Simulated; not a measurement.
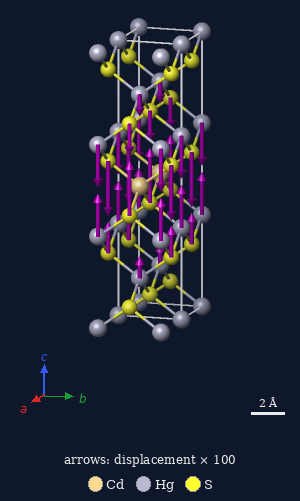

A relaxation of a crystal of CdHg$_{5}$S$_{6}$ (a generated structure, set up in P-4m2). The starting structure is drawn; purple arrows show the displacements (the part carried along by the change of the cell is left out), 100 times their true length.

A ball-and-stick model of the cell of the calculation, repeated 2 × 1 × 1 with one cell outlined, seen slightly off an axis.

These are results of DFT PBE, scalar-relativistic, plane waves, PAW, not measurements.

Input file:
```yaml
crystal:
  lattice:
    - [4.13899163, 0.0, 0.0]
    - [0.0, 4.13899163, 0.0]
    - [0.0, 0.0, 17.56025427]
  atoms:
    - { symbol: Cd, position: [0.5, 0.5, 0.5] }
    - { symbol: Hg, position: [0.0, 0.0, 0.66666667] }
    - { symbol: Hg, position: [0.5, 0.5, 0.83333333] }
    - { symbol: Hg, position: [0.0, 0.0, 0.0] }
    - { symbol: Hg, position: [0.5, 0.5, 0.16666667] }
    - { symbol: Hg, position: [0.0, 0.0, 0.33333333] }
    - { symbol: S, position: [0.5, 0.0, 0.91666667] }
    - { symbol: S, position: [0.0, 0.5, 0.08333333] }
    - { symbol: S, position: [0.5, 0.0, 0.25] }
    - { symbol: S, position: [0.0, 0.5, 0.41666667] }
    - { symbol: S, position: [0.5, 0.0, 0.58333333] }
    - { symbol: S, position: [0.0, 0.5, 0.75] }
basis:
  ecutwfc: 420
kpoints:
  mp_grid: { grid: [10, 10, 2] }
hamiltonian:
  xc: pbe
scf:
  occupations: { method: gaussian, width: 0.1 }
output:
  forces: true
  stress: true
  eigenvalues: true
  write_density: true
  write_potential: true
  elf: true
  volumetric_format: npy
relax:
  adjacent_minimum: "off"
  f_tol: 0.01
  max_steps: 80
  cell: { stress_tol: 0.05 }
```

Run as
```bash
dft run input.yaml --threads 1 --pin off --max-ram 2560MiB --backend cpu --events-out ev --progress --plain --runs-dir out
```

Question: What happened in the run?

Answer: The largest moves relative to the cell, 0.035 Å, are those of S10 and S11. S10 goes along +c. Largest moves by element: S 0.035 Å, Hg 0.027 Å. Cd stays in place. The volume changes by +6.8 %, with a = b 4.139 → 4.231 Å (+2.2 %), c 17.560 → 17.939 Å (+2.2 %). Among the contacts that change: Hg2–S11 2.535 → 2.595 Å, Hg2–S12 2.535 → 2.595 Å, Cd1–S10 2.535 → 2.570 Å. The space group stays P-4m2 (No. 115). After 2 accepted moves (3 points after the start) the energy has fallen by 19.4 meV per atom. Largest force component: 0.2 eV/Å at the start, 0.0018 eV/Å at the end. Pressure: 3.85 GPa at the start and −0.05 GPa at the end. At 1 point the geometry stayed and the basis and grid were re-selected for the new cell (energy shift of 0.3 meV per atom at most each time).

The PBE cell relaxation behind this (12 atoms in its input) took 15 min of wall time on one thread of Intel Xeon at 2.5 GHz (Skylake/Cascade Lake), with a peak memory of 1.2 GiB. The host was shared with other jobs. The program was a development build.
